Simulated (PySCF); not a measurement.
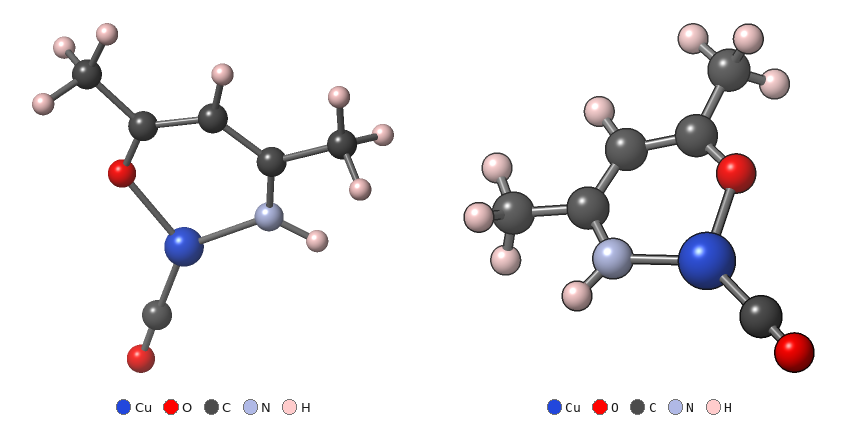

Both panels show the same species.

Charge 0, singlet. Computed geometry: PBE0-D3(BJ)/def2-SVP optimisation. No frequency run is at hand to confirm it as a minimum.

Description:

Formula C₆H₈CuNO₂. As SMILES it reads `CC1/C=C(/C)[O][Cu](<-[C-]#[O+])<-[NH]=1`. Among its groups: alkene. Coordination: 1 Cu trigonal planar; 1 O bent; 3 C trigonal planar; 2 C tetrahedral; 1 N trigonal planar; 1 C linear.

Run time: the PBE0-D3(BJ)/def2-SVP geometry optimisation behind this (18 atoms in its input) needed 5.8 min of wall time on 2 threads of Intel Xeon Platinum 8175M, with a peak memory of 0.98 GiB. The host was shared with other jobs.
